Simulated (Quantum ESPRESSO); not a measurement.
# CdPbS2 (invented, CuAu-ordered zincblende type): band edges, effective masses and transport

How do electrons and holes move in CdPbS2 (invented, CuAu-ordered zincblende type)? Find the band edges, their curvature and the transport coefficients against doping.

Main program and level: Quantum ESPRESSO 7.5; DFT PBEsol, scalar-relativistic, plane waves, GBRV ultrasoft pseudopotentials.

## (1) The starting structure

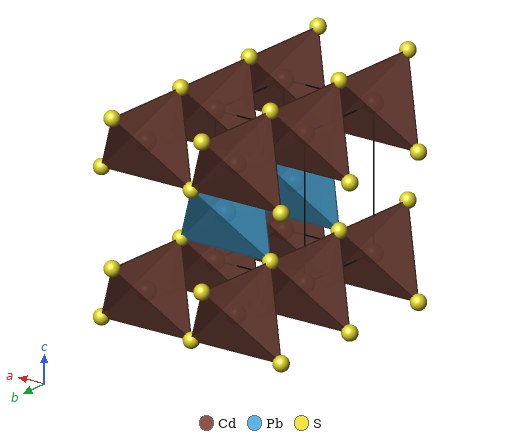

Start, viewed from a free direction; cadmium brown, lead blue, sulfur yellow. 1×2×1 cells are drawn. Some periodic images of atoms are drawn too.

## (2) A first look on a coarse mesh

A cheap first run: it tells metal from semiconductor and sets the mesh and the occupations of what follows.

probe.in

```
&control
   calculation = 'scf'
   prefix = 'x'
   outdir = './tmp'
   pseudo_dir = './pseudo'
   tprnfor = .true.
   tstress = .true.
   verbosity = 'high'
/
&system
   ibrav = 0
   nat = 4
   ntyp = 3
   ecutwfc = 40.0
   ecutrho = 240.0
   occupations = 'smearing'
   smearing = 'gaussian'
   degauss = 0.01
/
&electrons
   conv_thr = 1.0d-07
   mixing_beta = 0.7
   electron_maxstep = 100
/
ATOMIC_SPECIES
 Cd    112.4140  Cd.upf
 Pb    207.2000  Pb.upf
 S      32.0600  S.upf
CELL_PARAMETERS angstrom
     4.131470000    0.000000000    0.000000000
     0.000000000    4.131470000    0.000000000
     0.000000000    0.000000000    5.842780000
ATOMIC_POSITIONS crystal
 Cd     0.000000000   0.000000000   0.000000000
 Pb     0.500000000   0.500000000   0.500000000
 S      0.000000000   0.500000000   0.250000000
 S      0.500000000   0.000000000   0.750000000
K_POINTS automatic
 4 4 4 0 0 0
```

Launch:

```sh
$ OMP_NUM_THREADS=1 mpirun -n 4 pw.x -nk 4 -in probe.in > probe.out
```

What it wrote:

```text
Program PWSCF v.7.5

     This program is part of the open-source Quantum ESPRESSO suite
     for quantum simulation of materials; please cite
         "P. Giannozzi et al., J. Phys.:Condens. Matter 21 395502 (2009);
         "P. Giannozzi et al., J. Phys.:Condens. Matter 29 465901 (2017);
         "P. Giannozzi et al., J. Chem. Phys. 152 154105 (2020);
     in publications or presentations arising from this work. More details at

     Message from routine setup:
     using ibrav=0 with symmetry is DISCOURAGED, use correct ibrav instead

     G-vector sticks info
     --------------------
     sticks:   dense  smooth     PW     G-vecs:    dense   smooth      PW
     Sum        1177     777    241                42367    23149    3841

     Using Slab Decomposition

     bravais-lattice index     =            0
     lattice parameter (alat)  =       7.8073  a.u.
     unit-cell volume          =     673.0159 (a.u.)^3
     number of atoms/cell      =            4
     number of atomic types    =            3
     number of electrons       =        38.00
     number of Kohn-Sham states=           23
     kinetic-energy cutoff     =      40.0000  Ry
     charge density cutoff     =     240.0000  Ry
     scf convergence threshold =      1.0E-07
     mixing beta               =       0.7000
     number of iterations used =            8  plain     mixing
     Exchange-correlation= SLA  PW   PSX  PSC
                           (   1   4  10   8   0   0   0)

     celldm(1)=   7.807347  celldm(2)=   0.000000  celldm(3)=   0.000000
     celldm(4)=   0.000000  celldm(5)=   0.000000  celldm(6)=   0.000000

     crystal axes: (cart. coord. in units of alat)
               a(1) = (   1.000000   0.000000   0.000000 )
               a(2) = (   0.000000   1.000000   0.000000 )
               a(3) = (   0.000000   0.000000   1.414213 )

     reciprocal axes: (cart. coord. in units 2 pi/alat)
               b(1) = (  1.000000  0.000000  0.000000 )
               b(2) = (  0.000000  1.000000  0.000000 )
               b(3) = (  0.000000  0.000000  0.707107 )

     PseudoPot. # 1 for Cd read from file:
     ./pseudo/Cd.upf
     Pseudo is Ultrasoft + core correction, Zval = 12.0
     Using radial grid of  889 points,  6 beta functions with:
                l(1) =   0
                l(2) =   0
                l(3) =   1
                l(4) =   1
                l(5) =   2
                l(6) =   2
     Q(r) pseudized with  6 coefficients,  rinner =    1.000   1.000   1.000
                                                       1.000   1.000

     PseudoPot. # 2 for Pb read from file:
     ./pseudo/Pb.upf
     Pseudo is Ultrasoft + core correction, Zval = 14.0
     Using radial grid of  899 points,  6 beta functions with:
                l(1) =   0
                l(2) =   0
                l(3) =   1
                l(4) =   1
                l(5) =   2
                l(6) =   2
     Q(r) pseudized with  6 coefficients,  rinner =    1.000   1.000   1.000
                                                       1.000   1.000

     PseudoPot. # 3 for S  read from file:
     ./pseudo/S.upf
     Pseudo is Ultrasoft + core correction, Zval =  6.0
     Using radial grid of  907 points,  6 beta functions with:
                l(1) =   0
                l(2) =   0
                l(3) =   1
                l(4) =   1
                l(5) =   2
                l(6) =   2
     Q(r) pseudized with  8 coefficients,  rinner =    1.300   1.300   1.300
                                                       1.300   1.300

     atomic species   valence    mass     pseudopotential
     Cd               12.00   112.41400     Cd( 1.00)
     Pb               14.00   207.20000     Pb( 1.00)
     S                 6.00    32.06000     S ( 1.00)

      8 Sym. Ops. (no inversion) found

                                    s                        frac. trans.

      isym =  1     identity

 cryst.   s( 1) = (     1          0          0      )
                  (     0          1          0      )
                  (     0          0          1      )

 cart.    s( 1) = (  1.0000000  0.0000000  0.0000000 )
                  (  0.0000000  1.0000000  0.0000000 )
                  (  0.0000000  0.0000000  1.0000000 )

      isym =  2     180 deg rotation - cart. axis [0,0,1]

 cryst.   s( 2) = (    -1          0          0      )
                  (     0         -1          0      )
                  (     0          0          1      )

 cart.    s( 2) = ( -1.0000000  0.0000000  0.0000000 )
                  (  0.0000000 -1.0000000  0.0000000 )
                  (  0.0000000  0.0000000  1.0000000 )

      isym =  3     180 deg rotation - cart. axis [1,1,0]

 cryst.   s( 3) = (     0          1          0      )
                  (     1          0          0      )
                  (     0          0         -1      )

 cart.    s( 3) = (  0.0000000  1.0000000  0.0000000 )
                  (  1.0000000  0.0000000  0.0000000 )
                  (  0.0000000  0.0000000 -1.0000000 )

      isym =  4     180 deg rotation - cart. axis [1,-1,0]

 cryst.   s( 4) = (     0         -1          0      )
                  (    -1          0          0      )
                  (     0          0         -1      )

 cart.    s( 4) = (  0.0000000 -1.0000000  0.0000000 )
                  ( -1.0000000  0.0000000  0.0000000 )
                  (  0.0000000  0.0000000 -1.0000000 )

      isym =  5     inv. 180 deg rotation - cart. axis [0,1,0]

 cryst.   s( 5) = (     1          0          0      )
[...]
cart.    s( 5) = (  1.0000000  0.0000000  0.0000000 )
[...]
isym =  6     inv. 180 deg rotation - cart. axis [1,0,0]

 cryst.   s( 6) = (    -1          0          0      )
[...]
cart.    s( 6) = ( -1.0000000  0.0000000  0.0000000 )
[...]
isym =  7     inv.  90 deg rotation - cart. axis [0,0,-1]

 cryst.   s( 7) = (     0          1          0      )
                  (    -1          0          0      )
                  (     0          0         -1      )

 cart.    s( 7) = (  0.0000000 -1.0000000  0.0000000 )
                  (  1.0000000  0.0000000  0.0000000 )
                  (  0.0000000  0.0000000 -1.0000000 )

      isym =  8     inv.  90 deg rotation - cart. axis [0,0,1]

 cryst.   s( 8) = (     0         -1          0      )
                  (     1          0          0      )
                  (     0          0         -1      )

 cart.    s( 8) = (  0.0000000  1.0000000  0.0000000 )
                  ( -1.0000000  0.0000000  0.0000000 )
[...]
occupation numbers
[...]
k = 0.2500 0.2500 0.0000 (  2875 PWs)   bands (ev):

[...]
occupation numbers
[...]
k = 0.2500 0.2500 0.1768 (  2879 PWs)   bands (ev):

[...]
occupation numbers
[...]
k = 0.2500 0.2500-0.3536 (  2912 PWs)   bands (ev):

[...]
occupation numbers
[...]
k = 0.2500-0.5000 0.0000 (  2872 PWs)   bands (ev):

[...]
occupation numbers
[...]
k = 0.2500-0.5000 0.1768 (  2878 PWs)   bands (ev):

[...]
occupation numbers
[...]
k = 0.2500-0.5000-0.3536 (  2880 PWs)   bands (ev):

[...]
4.6824   4.9856   8.2573  10.3186  11.0626  11.7317  12.8963

     occupation numbers
[...]
1.0000   1.0000   1.0000   0.0000   0.0000   0.0000   0.0000

          k =-0.5000-0.5000 0.0000 (  2856 PWs)   bands (ev):

[...]
4.1445   4.6063   8.2329   9.0629   9.0629  10.4496  15.2871

     occupation numbers
[...]
1.0000   1.0000   1.0000   0.0221   0.0221   0.0000   0.0000

          k =-0.5000-0.5000 0.1768 (  2856 PWs)   bands (ev):

    -8.8669  -8.8669  -8.6554  -8.6353  -8.5421  -4.8437  -4.8437  -1.4204
    -0.7003  -0.6041  -0.5609  -0.4379  -0.4379   2.5041   3.5830   3.9107
     3.9107   4.3402   8.6198   9.8211   9.8211  11.0351  14.5197

     occupation numbers
     1.0000   1.0000   1.0000   1.0000   1.0000   1.0000   1.0000   1.0000
     1.0000   1.0000   1.0000   1.0000   1.0000   1.0000   1.0000   1.0000
     1.0000   1.0000   0.9953   0.0000   0.0000   0.0000   0.0000

          k =-0.5000-0.5000-0.3536 (  2896 PWs)   bands (ev):

    -8.8679  -8.8679  -8.6555  -8.6350  -8.5412  -4.8422  -4.8422  -1.2683
    -0.7396  -0.7013  -0.5965  -0.3977  -0.3977   2.6275   3.4912   3.7008
     3.7008   4.0639   9.0394  11.0647  11.0647  11.8329  12.8017

     occupation numbers
     1.0000   1.0000   1.0000   1.0000   1.0000   1.0000   1.0000   1.0000
     1.0000   1.0000   1.0000   1.0000   1.0000   1.0000   1.0000   1.0000
     1.0000   1.0000   0.0385   0.0000   0.0000   0.0000   0.0000

     the Fermi energy is     8.8693 ev

!    total energy              =    -326.43272011 Ry
     estimated scf accuracy    <       0.00000003 Ry
     smearing contrib. (-TS)   =      -0.00031387 Ry
     internal energy E=F+TS    =    -326.43240624 Ry

     The total energy is F=E-TS. E is the sum of the following terms:
     one-electron contribution =     -81.75978475 Ry
     hartree contribution      =      67.74411767 Ry
     xc contribution           =    -119.09569034 Ry
     ewald contribution        =    -193.32104883 Ry

     convergence has been achieved in   8 iterations

     negative rho (up, down):  3.739E-02 0.000E+00

     Forces acting on atoms (cartesian axes, Ry/au):

     atom    1 type  1   force =     0.00000000    0.00000000    0.00000000
     atom    2 type  2   force =     0.00000000    0.00000000    0.00000000
     atom    3 type  3   force =     0.00000000    0.00000000   -0.09450965
     atom    4 type  3   force =     0.00000000    0.00000000    0.09450965
     The non-local contrib.  to forces
     atom    1 type  1   force =     0.00000000    0.00000000    0.00000000
     atom    2 type  2   force =     0.00000000    0.00000000    0.00000000
     atom    3 type  3   force =     0.00000000    0.00000000   -0.16396749
     atom    4 type  3   force =     0.00000000    0.00000000    0.16396749
     The ionic contribution  to forces
     atom    1 type  1   force =    -0.00000000   -0.00000000   -0.00000000
     atom    2 type  2   force =     0.00000000    0.00000000    0.00000000
     atom    3 type  3   force =    -0.00000000   -0.00000000   -0.92868186
     atom    4 type  3   force =     0.00000000   -0.00000000    0.92868186
     The local contribution  to forces
     atom    1 type  1   force =     0.00000000    0.00000000   -0.00000000
     atom    2 type  2   force =     0.00000000    0.00000000    0.00000000
     atom    3 type  3   force =     0.00000000   -0.00000000    0.98806481
     atom    4 type  3   force =    -0.00000000   -0.00000000   -0.98806481
     The core correction contribution to forces
[...]
The Hubbard contrib.    to forces
     atom    1 type  1   force =     0.00000000    0.00000000    0.00000000
     atom    2 type  2   force =     0.00000000    0.00000000    0.00000000
     atom    3 type  3   force =     0.00000000    0.00000000    0.00000000
     atom    4 type  3   force =     0.00000000    0.00000000    0.00000000
     The SCF correction term to forces
     atom    1 type  1   force =     0.00000000    0.00000000   -0.00000000
     atom    2 type  2   force =     0.00000000    0.00000000   -0.00000000
     atom    3 type  3   force =     0.00000000   -0.00000000   -0.00018188
     atom    4 type  3   force =     0.00000000   -0.00000000    0.00018188

     Total force =     0.133657     Total SCF correction =     0.000257

     Computing stress (Cartesian axis) and pressure

     negative rho (up, down):  3.739E-02 0.000E+00
          total   stress  (Ry/bohr**3)                   (kbar)     P=      131.04
   0.00090311   0.00000000   0.00000000          132.85        0.00        0.00
   0.00000000   0.00090311   0.00000000            0.00      132.85        0.00
   0.00000000   0.00000000   0.00086622            0.00        0.00      127.43

     kinetic stress (kbar)  10140.68      0.00      0.00
                                0.00  10140.68      0.00
                                0.00      0.00  10131.87

     local   stress (kbar)     20.17     -0.00      0.00
                               -0.00     20.17     -0.00
                                0.00     -0.00    188.61

     nonloc. stress (kbar)   3354.70      0.00      0.00
                                0.00   3354.70      0.00
                                0.00      0.00   3358.75

     hartree stress (kbar)   4955.05      0.00      0.00
                                0.00   4955.05      0.00
                                0.00      0.00   4897.14

     exc-cor stress (kbar)  13275.37      0.00     -0.00
                                0.00  13275.37      0.00
                               -0.00      0.00  13275.46

     corecor stress (kbar) -17565.23      0.00     -0.00
                                0.00 -17565.23     -0.00
                               -0.00     -0.00 -17564.85

     ewald   stress (kbar) -14047.88     -0.00      0.00
                               -0.00 -14047.88      0.00
                                0.00      0.00 -14159.56

     hubbard stress (kbar)      0.00      0.00      0.00
                                0.00      0.00      0.00
                                0.00      0.00      0.00

     DFT-D   stress (kbar)      0.00      0.00      0.00
[...]
XDM     stress (kbar)      0.00      0.00      0.00
[...]
dft-nl  stress (kbar)      0.00      0.00      0.00
                                0.00      0.00      0.00
                                0.00      0.00      0.00

     TS-vdW  stress (kbar)      0.00      0.00      0.00
                                0.00      0.00      0.00
                                0.00      0.00      0.00

     MDB     stress (kbar)      0.00      0.00      0.00
                                0.00      0.00      0.00
                                0.00      0.00      0.00

     3D-RISM stress (kbar)      0.00      0.00      0.00
                                0.00      0.00      0.00
                                0.00      0.00      0.00

     Writing all to output data dir ./tmp/x.save/ :
     XML data file, charge density, pseudopotentials, collected wavefunctions

   JOB DONE.
```

It took 8.7 s on 4 MPI ranks of Arm Neoverse V1, shared host; peak memory 0.1 GiB.

This step gave:

```
free energy                  : -4441.3434 eV
energy per atom              : -1110.3353 eV
volume per atom              : 24.93 Å³
pressure                     : 13.10 GPa
gap on the ground-state mesh : 0 eV
```

Force by atom:

```csv
atom,x (eV/Å),y (eV/Å),z (eV/Å),size
Cd1,0.00,0.00,0.00,0.00
Pb2,0.00,0.00,0.00,0.00
S3,0.00,0.00,-2.43,2.43
S4,0.00,0.00,2.43,2.43
```

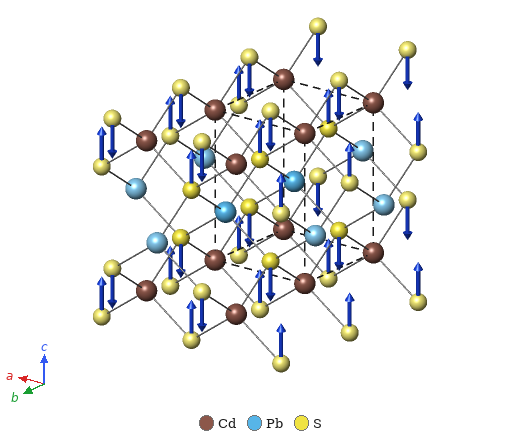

Force as arrows, the longest 2.43 eV/Å. 1×2×1 cells are drawn. Some periodic images of atoms are drawn too.

The cell starts compressed (13.1 GPa), and the mesh shows no gap.

[end of part 1 of 7]

[Launcher and loader lines and one remark on files are left out of these logs.]

[Logs are printed without paths, hosts, clocks, repeated set-up lines and the standing remarks that a program may print on its own settings, such as how far it seeks lower states.]

[Hosts, paths, dates, database ids (printed as entryN), source tags and the programs' standing remarks are cut or masked in the printed files.]
